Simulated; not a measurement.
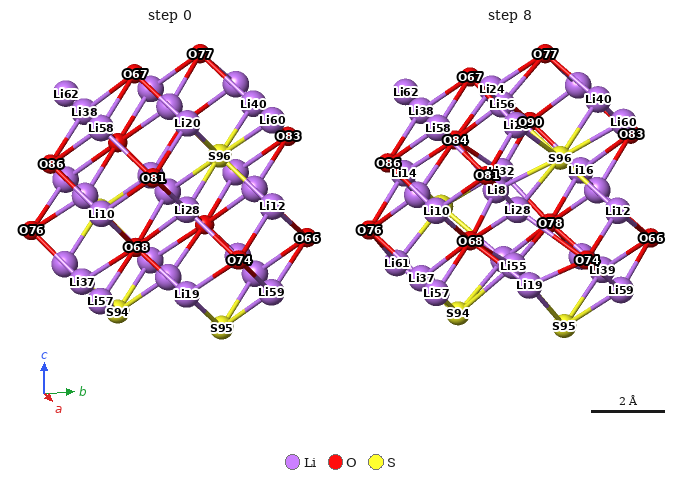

The structure of a crystal of Li64O26S6 (a generated structure) before (left) and after (right) a relaxation, at one scale.

The picture is a ball-and-stick view of the atoms within 4.2 Å of the atom that moves most (axes of the cell of the calculation (origin shifted)), seen slightly off an axis.

Theory: DFT, PBEsol, PAW, plane waves. Set-up: plane-wave cutoff 420 eV; k-point mesh 1 × 1 × 1; mesh shifted by (0.25, 0.25, 0.25); no spin polarisation; cell relaxed at fixed shape; force threshold 0.03 eV/Å; at most 80 steps.

### Summarise the run.

A Li atom moves most relative to the cell: 0.36 Å roughly along −b. By element the largest moves are Li 0.36 Å, O 0.26 Å, S 0.10 Å. The drawn cell changes as follows: a = b = c 9.569 → 9.614 Å (+0.5 %); the volume changes by +1.4 %. Near-neighbour distances that change, for instance: Li–Li 2.384 → 3.000 Å, Li–Li 2.416 → 2.873 Å, Li–O 2.122 → 2.541 Å, Li–Li 2.395 → 2.810 Å. Among the angles between lasting bonds that change: O–Li–S 109.8° → 94.8°, O–Li–O 111.5° → 125.4°, O–Li–O 108.0° → 120.7°. The space group stays P1 (No. 1). After 8 geometry steps the energy has fallen by 92.2 meV per atom. Largest force component: 2.7 eV/Å at the start, 0.0035 eV/Å at the end. Pressure: 4.06 GPa at the start and 0.00 GPa at the end.

A run of the calculation behind this (96 atoms in its input) took 89 s of wall time on 7 threads of Arm Neoverse V2. Command: `dft run in.yaml --threads 7 --pin off --max-ram 13300MiB --runs-dir r --events-out ev --progress --plain`. The host was shared with other jobs. The program was a development build.
